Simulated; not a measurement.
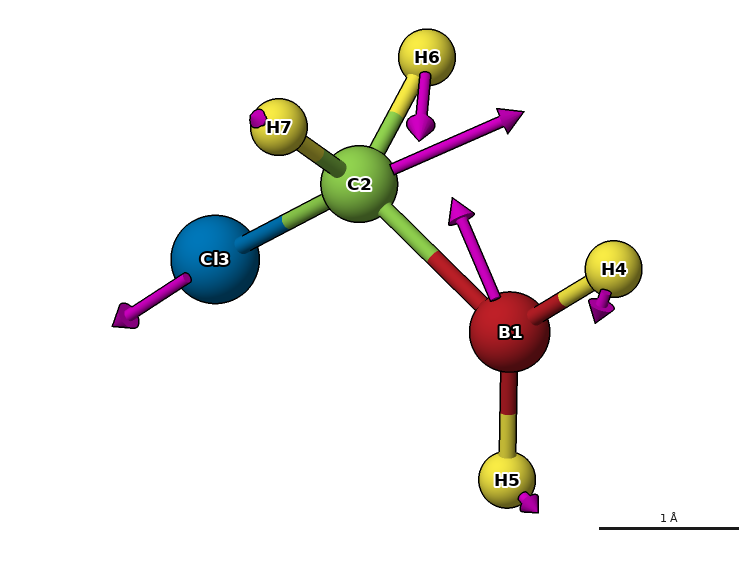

Arrows show the forces on the atoms, 0.4 Å of arrow for 1 eV/Å; forces under a tenth of the largest aren't drawn. Level of theory: CAM-B3LYP-D4/def2-TZVPP.

### On which atom is the force largest, and how large is it?

On C2: 2.63 eV/Å.

### Along which bond is the force strongest?

C2–Cl3, now 1.718 Å: the forces push its atoms apart, so a first step downhill lengthens it.

List the force components in the frame of the picture (x right, y up, z towards the viewer), in eV/Å.

```
atom     Fx     Fy     Fz
  B1  −0.79   1.85  −0.47
  C2   2.41   1.06   0.09
 Cl3  −1.37  −0.89  −1.14
  H4  −0.20  −0.59  −0.28
  H5   0.30  −0.32   0.26
  H6  −0.11  −1.20   1.25
  H7  −0.23   0.09   0.28
```

Run time: the CAM-B3LYP-D4/def2-TZVPP run behind this (7 atoms in its input) needed 1.6 s of wall time on 4 threads (processor not recorded). The program was a development build.
